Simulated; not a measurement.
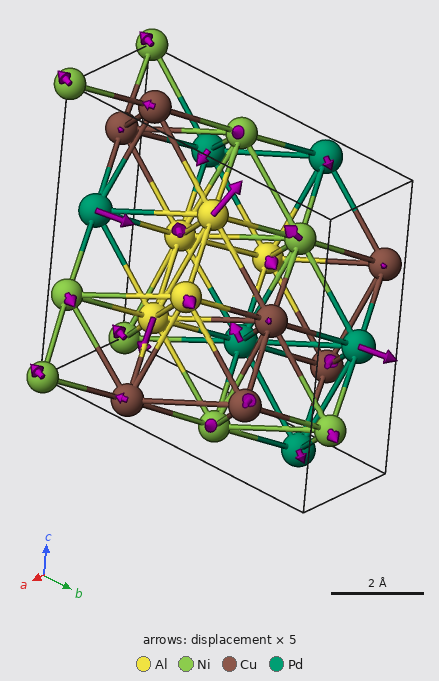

This is a relaxation of solid AlCuNiPd (a generated structure, set up in P1) (coarse preliminary run). The starting structure is drawn; purple arrows show the displacements (the part carried along by the change of the cell is left out), magnified 5 times.

The picture is a ball-and-stick view of the cell of the calculation, seen slightly off an axis.

Case: elements placed on the fcc lattice at random.

These are results of DFT PBE, scalar-relativistic, plane waves, PAW, not measurements. Settings: plane-wave cutoff 420 eV; k-point mesh 3 × 3 × 3; occupations gaussian; smearing width 0.1 eV; collinear spin; cell and atoms relaxed; force threshold 0.04 eV/Å; at most 50 steps.

What happened in the run?

Answer. The energy falls by 67.4 meV per atom in 3 accepted moves (4 points after the start). Largest force component: 1.4 eV/Å at the start, 0.026 eV/Å at the end. The pressure goes from −5.51 to −0.14 GPa. At 1 point the geometry stayed and the basis and grid were re-selected for the new cell (energy shift of 0.3 meV per atom at most each time). The atom that moves furthest relative to the cell is an Al atom (0.21 Å roughly along [1 1 2]). Largest moves by element: Al 0.21 Å, Pd 0.19 Å, Ni 0.12 Å, Cu 0.12 Å. The drawn cell changes as follows: a 6.575 → 6.526 Å (−0.7 %), b 6.575 → 6.417 Å (−2.4 %), c 6.575 → 6.500 Å (−1.1 %), α 109.5° → 108.8°, β 109.5° → 109.9°, γ 109.5° → 109.6°; the volume changes by −4.1 %. Near-neighbour distances that change, for instance: Al–Al 2.685 → 3.051 Å, Al–Ni 2.735 → 2.480 Å, Al–Cu 2.701 → 2.505 Å, Al–Ni 2.723 → 2.528 Å. The space group stays P1 (No. 1). The program noted that the starting moments weren't kept. Cost: 5.5 min on 4 threads of Arm Neoverse V2, with other jobs on the host, peak memory 1.4 GiB.
